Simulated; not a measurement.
# Cl3FH2W: molecular dynamics

Purpose: to follow the molecule's vibrations and see whether its bonds hold. The start is relaxed first. Runs: 150 steps of 0.5 fs under a Nosé-Hoover thermostat at 300 K; 40 steps of 3 fs under a Langevin thermostat at 400 K.

Method: RHF/def2-SVP.

**1. The structure to begin with**

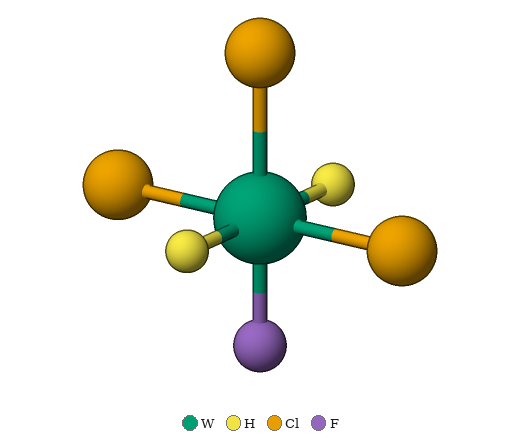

Start, viewed from a free direction; tungsten teal, hydrogen yellow, chlorine amber, fluorine purple.

Coordinates:

```xyz
7

W     0.0000    0.0000    0.0000
H     0.0000    0.0000    1.7200
Cl    2.3900    0.0000    0.0000
Cl    0.0000    2.3900    0.0000
Cl   -2.3900    0.0000    0.0000
F     0.0000   -1.8500    0.0000
H     0.0000    0.0000   -1.7200
```

**2. Relaxing the start**

File input.yaml:

```yaml
crystal:
  periodic: [false, false, false]
  atoms:
    - { symbol: W, position_ang: [0.0, 0.0, 0.0] }
    - { symbol: H, position_ang: [0.0, 0.0, 1.72] }
    - { symbol: Cl, position_ang: [2.39, 0.0, 0.0] }
    - { symbol: Cl, position_ang: [0.0, 2.39, 0.0] }
    - { symbol: Cl, position_ang: [-2.39, 0.0, 0.0] }
    - { symbol: F, position_ang: [0.0, -1.85, 0.0] }
    - { symbol: H, position_ang: [0.0, 0.0, -1.72] }
basis:
  gaussian: { orbitals: def2-SVP }
hamiltonian:
  xc: hf
relax:
  f_tol: 0.02
  max_steps: 40
```

On the command line:

```bash
$ dft run input.yaml --threads 2 --pin off --max-ram 3072MiB --backend cpu --events-out ev --progress --plain --runs-dir out
```

Standard output (excerpt; [...] marks lines left out):

```text
Warning: RAYON_NUM_THREADS=2 ignored (pool sized by the plan → 2); use --threads N
[...]
Functional definition: HF
[...]
1113 factors; integrals over basis functions are off by at most 2.3e-4 eV
[...]
mean field -42039.97604833 eV, -1544.9406240569 hartree, gradient 1.7e-5 eV, S^2 0.000000; 0 other end points of the search recorded, 0 dependent functions left out
[...]
reference -42039.97604833 eV, -1544.9406240569 hartree; 38, 38 occupied and 72, 72 virtual orbitals, 1113 factors
relax step   1: F+E_penalty+E_count = -42039.97604833 eV  Δ(F+E_penalty+E_count) = +0.000e0 eV  max|allowed force component| = 2.256e0 eV/Å  Δτ_max = 0.0000 Å  (129 SCF iters, accepted)
[...]
relax step   3: F+E_penalty+E_count = -42041.01250773 eV  Δ(F+E_penalty+E_count) = -6.866e-1 eV  max|allowed force component| = 1.535e0 eV/Å  Δτ_max = 0.1946 Å  (61 SCF iters, accepted)
[...]
relax step   5: F+E_penalty+E_count = -42041.89030309 eV  Δ(F+E_penalty+E_count) = -4.319e-1 eV  max|allowed force component| = 7.867e-1 eV/Å  Δτ_max = 0.1985 Å  (49 SCF iters, accepted)
[...]
relax step   7: F+E_penalty+E_count = -42041.97543963 eV  Δ(F+E_penalty+E_count) = -8.514e-2 eV  max|allowed force component| = 7.844e-2 eV/Å  Δτ_max = 0.0495 Å  (44 SCF iters, accepted)
[...]
relax step   8: F+E_penalty+E_count = -42041.97575538 eV  Δ(F+E_penalty+E_count) = -3.158e-4 eV  max|allowed force component| = 3.550e-2 eV/Å  Δτ_max = 0.0052 Å  (48 SCF iters, accepted)
[...]
relax step   9: F+E_penalty+E_count = -42041.97577696 eV  Δ(F+E_penalty+E_count) = -2.158e-5 eV  max|allowed force component| = 2.136e-3 eV/Å  Δτ_max = 0.0007 Å  (36 SCF iters, accepted)
1113 factors; integrals over basis functions are off by at most 3.4e-4 eV
[...]
mean field -42041.97577696 eV, -1545.0141127286 hartree, gradient 2.4e-5 eV, S^2 0.000000; 2 other end points of the search recorded, 0 dependent functions left out
[...]
reference -42041.97577696 eV, -1545.0141127286 hartree; 38, 38 occupied and 72, 72 virtual orbitals, 1113 factors
Total energy: -42041.97577696 eV, -1545.0141127286 hartree
Atom 0 at     0.000000    -0.179642     0.000000 Å, force     0.000000    -0.001187     0.000000 eV/Å
Atom 1 at     0.000000     0.549756     1.465109 Å, force    -0.000000     0.000342    -0.000356 eV/Å
Atom 2 at     2.261204    -0.309359    -0.000000 Å, force     0.000400     0.002032    -0.000000 eV/Å
Atom 3 at     0.000000     2.290968     0.000000 Å, force    -0.000000    -0.002136    -0.000000 eV/Å
Atom 4 at    -2.261204    -0.309359    -0.000000 Å, force    -0.000400     0.002032    -0.000000 eV/Å
Atom 5 at    -0.000000    -2.052120     0.000000 Å, force     0.000000    -0.001424     0.000000 eV/Å
Atom 6 at     0.000000     0.549756    -1.465109 Å, force    -0.000000     0.000342     0.000356 eV/Å
Dipole moment:     0.000000    -0.305974     0.000000 e Å
```

Run time: 18 s. Hardware: 2 threads of Arm Neoverse V2, shared host; peak memory 0.26 GiB.

The steps of the relaxation:

```csv
step,energy from step 1 (eV),largest force component (eV/Å)
1,0.0000,2.2556
2,-0.3499,2.2174
3,-1.0365,1.5350
4,-1.4823,1.7163
5,-1.9143,0.7867
6x,-1.8701,1.4303
7,-1.9994,0.0784
8,-1.9997,0.0355
9,-1.9997,0.0021
```

Step 1 is the start. 1 step was tried and not accepted (6; marked x where the table lists them).

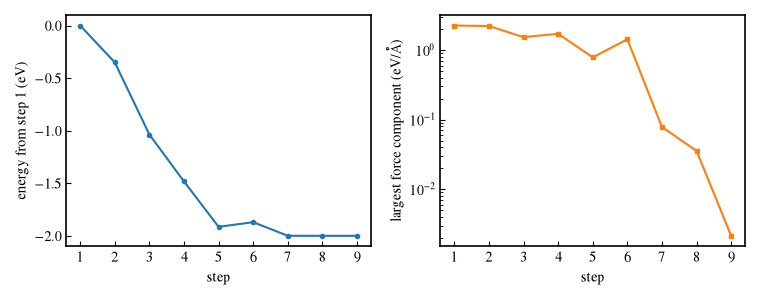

Energy and largest force along the relaxation.

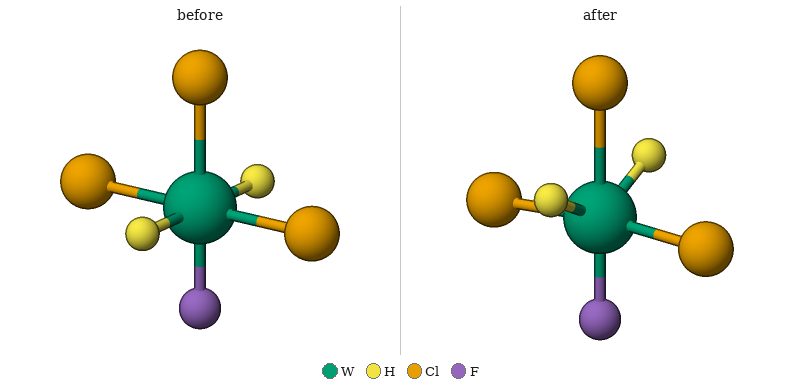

The structure before (left) and after (right), drawn at the same scale.

After: Bond lengths: W1–H2 1.637 Å, W1–Cl3 2.265 Å, W1–Cl4 2.471 Å, W1–Cl5 2.265 Å, W1–F6 1.872 Å, W1–H7 1.637 Å. Angles (14 of 15 angles, heavy atoms first): Cl3–W1–Cl4 93.3°, Cl3–W1–Cl5 173.4°, Cl3–W1–F6 86.7°, Cl4–W1–Cl5 93.3°, Cl4–W1–F6 180.0°, Cl5–W1–F6 86.7°, H2–W1–Cl3 91.5°, H2–W1–Cl4 63.5°, H2–W1–Cl5 91.5°, H2–W1–F6 116.5°, Cl3–W1–H7 91.5°, Cl4–W1–H7 63.5°, Cl5–W1–H7 91.5°, F6–W1–H7 116.5°.

**3. Run 1**

150 steps of 0.5 fs under a Nosé-Hoover thermostat at 300 K, from the relaxed start.

File input.yaml:

```yaml
crystal:
  periodic: [false, false, false]
  atoms:
    - { symbol: W, position_ang: [0.0, -0.179642, 0.0] }
    - { symbol: H, position_ang: [0.0, 0.549756, 1.465109] }
    - { symbol: Cl, position_ang: [2.261204, -0.309359, 0.0] }
    - { symbol: Cl, position_ang: [0.0, 2.290968, 0.0] }
    - { symbol: Cl, position_ang: [-2.261204, -0.309359, 0.0] }
    - { symbol: F, position_ang: [0.0, -2.05212, 0.0] }
    - { symbol: H, position_ang: [0.0, 0.549756, -1.465109] }
basis:
  gaussian: { orbitals: def2-SVP }
hamiltonian:
  xc: hf
md:
  timestep: 0.5
  n_steps: 150
  ensemble: nvt_nose_hoover
  temperature: 300.0
  initial_velocities: maxwell_boltzmann
  seed: 721140
  nose_hoover: { tau: 50.0, chain_length: 5 }
```

On the command line:

```bash
$ dft run input.yaml --threads 2 --pin off --max-ram 3072MiB --backend cpu --events-out ev --progress --plain --runs-dir out
```

Standard output (excerpt; [...] marks lines left out):

```text
Warning: RAYON_NUM_THREADS=2 ignored (pool sized by the plan → 2); use --threads N
[...]
[... 1 set-up line as earlier in the session ...]
[...]
1117 factors; integrals over basis functions are off by at most 3.3e-4 eV
[...]
mean field -42041.97578782 eV, -1545.0141131276 hartree, gradient 2.0e-5 eV, S^2 0.000000; 1 other end points of the search recorded, 0 dependent functions left out
[...]
reference -42041.97578782 eV, -1545.0141131276 hartree; 38, 38 occupied and 72, 72 virtual orbitals, 1117 factors
md step     0: t =     0.00 fs  T =   300.0 K  F+E_penalty+E_count = -42041.97578782 eV  E_kin = 0.193890 eV  conserved = -42041.78189782 eV  (79 SCF iters)
[...]
md step    18: t =     9.00 fs  T =   250.7 K  F+E_penalty+E_count = -42041.94320186 eV  E_kin = 0.162017 eV  conserved = -42041.78167868 eV  (50 SCF iters)
[...]
md step    36: t =    18.00 fs  T =   248.4 K  F+E_penalty+E_count = -42041.93974301 eV  E_kin = 0.160510 eV  conserved = -42041.78162696 eV  (46 SCF iters)
[...]
md step    54: t =    27.00 fs  T =   316.1 K  F+E_penalty+E_count = -42041.98039810 eV  E_kin = 0.204263 eV  conserved = -42041.78183901 eV  (46 SCF iters)
[...]
md step    72: t =    36.00 fs  T =   340.7 K  F+E_penalty+E_count = -42041.99156001 eV  E_kin = 0.220189 eV  conserved = -42041.78175449 eV  (48 SCF iters)
md step    73: t =    36.50 fs  T =   338.8 K  F+E_penalty+E_count = -42041.99006577 eV  E_kin = 0.218981 eV  conserved = -42041.78171111 eV  (47 SCF iters)
md step    74: t =    37.00 fs  T =   337.5 K  F+E_penalty+E_count = -42041.98895813 eV  E_kin = 0.218153 eV  conserved = -42041.78166916 eV  (48 SCF iters)
```

**4. More of the same log: dynamics from the start**

Output, continued (excerpt; [...] marks lines left out):

```text
md step    75: t =    37.50 fs  T =   337.9 K  F+E_penalty+E_count = -42041.98889978 eV  E_kin = 0.218362 eV  conserved = -42041.78163530 eV  (51 SCF iters)
[...]
md step    94: t =    47.00 fs  T =   440.6 K  F+E_penalty+E_count = -42042.05270046 eV  E_kin = 0.284781 eV  conserved = -42041.78172529 eV  (49 SCF iters)
[...]
md step   113: t =    56.50 fs  T =   461.8 K  F+E_penalty+E_count = -42042.07325923 eV  E_kin = 0.298429 eV  conserved = -42041.78189875 eV  (47 SCF iters)
[...]
md step   132: t =    66.00 fs  T =   337.0 K  F+E_penalty+E_count = -42042.01010786 eV  E_kin = 0.217832 eV  conserved = -42041.78162799 eV  (49 SCF iters)
[...]
md step   149: t =    74.50 fs  T =   331.2 K  F+E_penalty+E_count = -42042.02963814 eV  E_kin = 0.214042 eV  conserved = -42041.78166494 eV  (46 SCF iters)
[...]
md step   150: t =    75.00 fs  T =   334.2 K  F+E_penalty+E_count = -42042.03325730 eV  E_kin = 0.215989 eV  conserved = -42041.78170804 eV  (47 SCF iters)
Total energy: -42042.03325730 eV, -1545.0162250922 hartree
Atom 0 at    -0.013406    -0.117684    -0.067216 Å, force    -0.168218    -1.901316     0.503765 eV/Å
Atom 1 at    -0.542164     0.109325     1.421981 Å, force    -0.143693     0.132482     0.763704 eV/Å
Atom 2 at     2.309690    -0.286275     0.299079 Å, force    -0.377150    -0.093449    -0.257102 eV/Å
Atom 3 at     0.203877     2.080015    -0.090860 Å, force    -0.016523     1.289708    -0.320010 eV/Å
Atom 4 at    -2.420478    -0.471082     0.292512 Å, force     0.417369     0.169372    -0.209905 eV/Å
Atom 5 at     0.033409    -1.952806    -0.284239 Å, force     0.210452     0.271198    -0.232289 eV/Å
Atom 6 at    -0.916397     0.113062    -1.415774 Å, force     0.077763     0.132004    -0.248163 eV/Å
Dipole moment:     0.166068     0.354420    -0.117881 e Å
```

Wall time 3.8 min (2 threads of Arm Neoverse V2, shared host); peak memory 0.24 GiB.

**5. What the atoms did**

The trajectory, every 6 steps (energies from step 0):

```csv
time (fs),T (K),potential energy change (meV/atom),conserved energy change (meV/atom)
0.0,300,0.0,0.00
3.0,260,3.7,0.04
6.0,263,3.5,0.01
9.0,251,4.7,0.03
12.0,275,2.5,0.02
15.0,293,0.9,0.00
18.0,248,5.1,0.04
21.0,260,4.2,0.01
24.0,252,5.1,0.04
27.0,316,-0.7,0.01
30.0,327,-1.4,0.02
33.0,326,-1.1,0.03
36.0,341,-2.3,0.02
39.0,355,-3.4,0.04
42.0,431,-10.2,0.00
45.0,430,-10.0,0.03
48.0,453,-12.1,0.01
51.0,437,-10.9,0.03
54.0,441,-11.6,0.03
57.0,457,-13.5,0.00
60.0,403,-9.2,0.04
63.0,389,-8.9,0.01
66.0,337,-4.9,0.04
69.0,354,-7.5,0.02
72.0,352,-8.5,0.01
75.0,334,-8.2,0.03
```

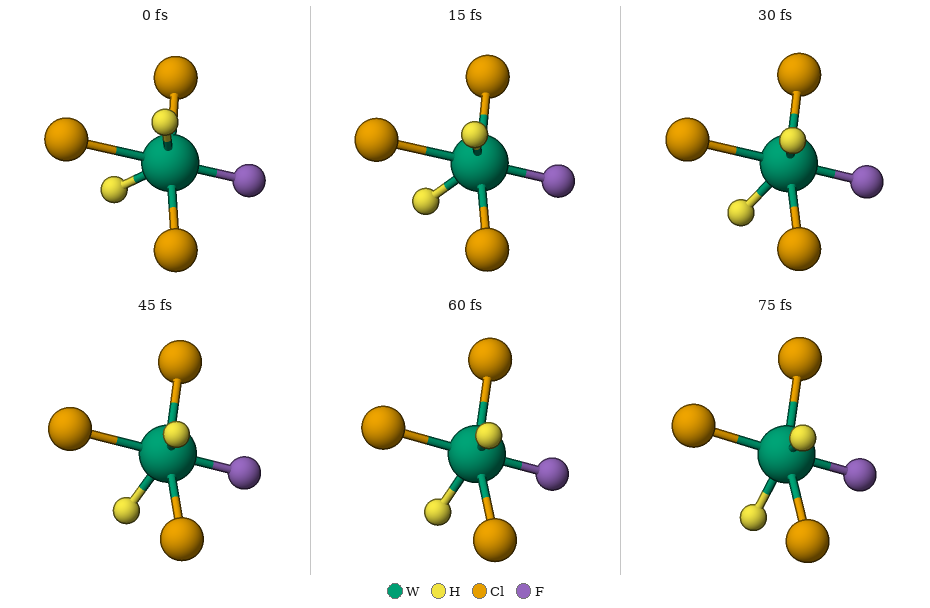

Six frames of the run, seen from a chosen angle. Sticks join atoms within a bonding distance in each frame.

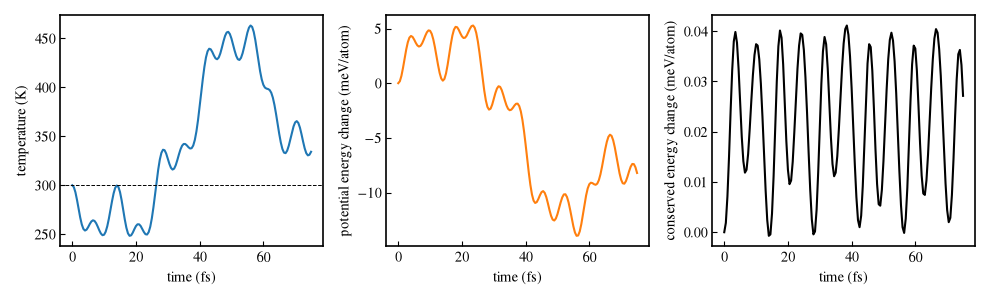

Time series of the run, each on its own scale. The dashed line is the set temperature.

(Part 1 of 2 ends here.)
